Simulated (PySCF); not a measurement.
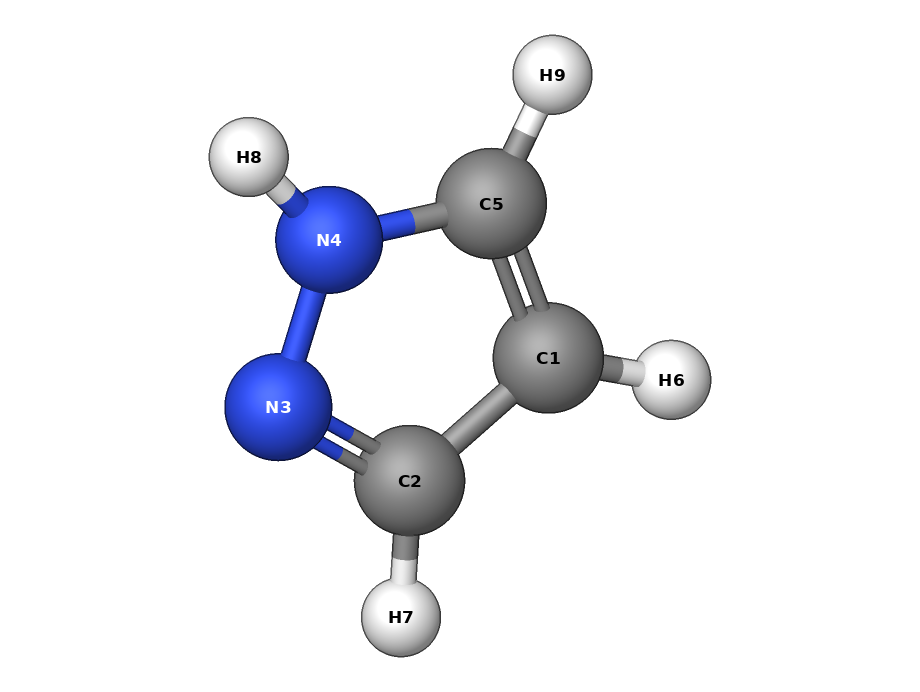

The computed structure is the end point of a GFN2-xTB optimisation. No frequency run is at hand to confirm it as a minimum. Level of theory: B3LYP/pcJ-1 indirect spin-spin coupling, non-relativistic, gas phase (PySCF 2.14.0). Isotopes: 13C, 1H, 15N.

Give the spin–spin coupling constants of these pairs, with the number of bonds between them: C1/H6, N4/H8, C1/N4, C2/H6, N3/C5, C5/H7.

```
  pair  bonds apart  J (Hz)
C1, H6            1   182.4
N4, H8            1  −112.5
C1, N4            2    −6.9
C2, H6            2     6.1
N3, C5            2     1.0
C5, H7            3     4.7
```

Timing: the B3LYP/pcJ-1 indirect spin-spin coupling run behind this (9 atoms in its input) took 13 s on one thread (processor not recorded).
